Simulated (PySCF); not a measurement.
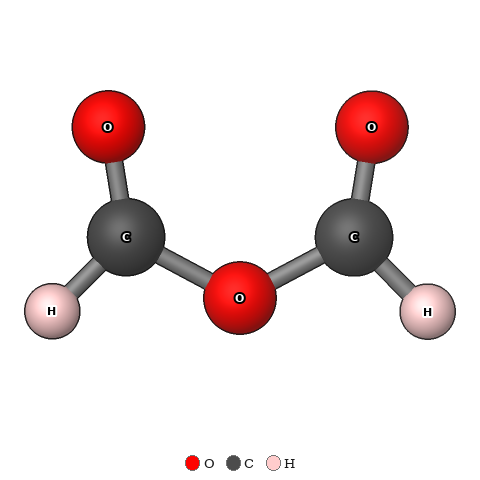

Structure of C₂H₂O₃ (formic anhydride), SMILES O=COC=O.

Simulated rotational absorption lines between 18 and 26 GHz at 10 K: rigid rotor with the equilibrium constants and dipole of one optimised conformer (PBE0-D3(BJ)/def2-SVP, PySCF 2.14.0), commonest isotopes; no centrifugal distortion, hyperfine structure, internal rotation or nuclear-spin weights; lines within 1 MHz of each other are summed. Lines of different type are drawn apart.

Question: What are the rotational constants, and what kind of rotor is it?

Answer: Rotational constants A, B, C = 11.81, 4.774, 3.400 GHz; Ray's κ = −0.67, an asymmetric top on the prolate side.

Question: Assign the strongest lines, as J(Ka,Kc).

Answer:
```
  GHz   upper   lower  type  relative intensity
23.55  7(2,5)  7(1,6)     b                1.00
20.66  6(2,4)  6(1,5)     b                0.95
19.31  5(2,3)  5(1,4)     b                0.90
19.24  4(2,2)  4(1,3)     b                0.82
22.04  5(1,4)  5(0,5)     b                0.81
22.01  2(1,2)  1(0,1)     b                0.74
20.06  3(2,1)  3(1,2)     b                0.68
25.23  2(2,1)  2(1,2)     b                0.48
```

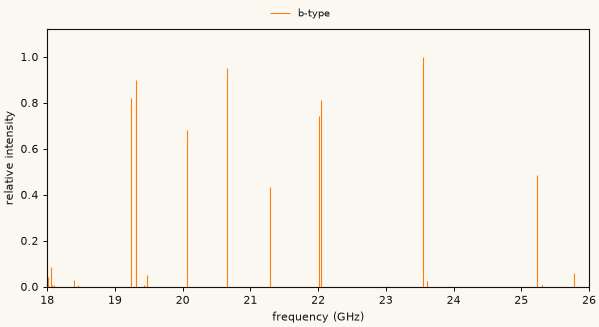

Note: coarse grid, loose stop and no frequency check, small forces are noise and the end may be a saddle.

Time and hardware: the PBE0-D3(BJ)/def2-SVP geometry optimisation behind this (7 atoms in its input) took 8.5 s of wall time on one thread (processor not recorded).
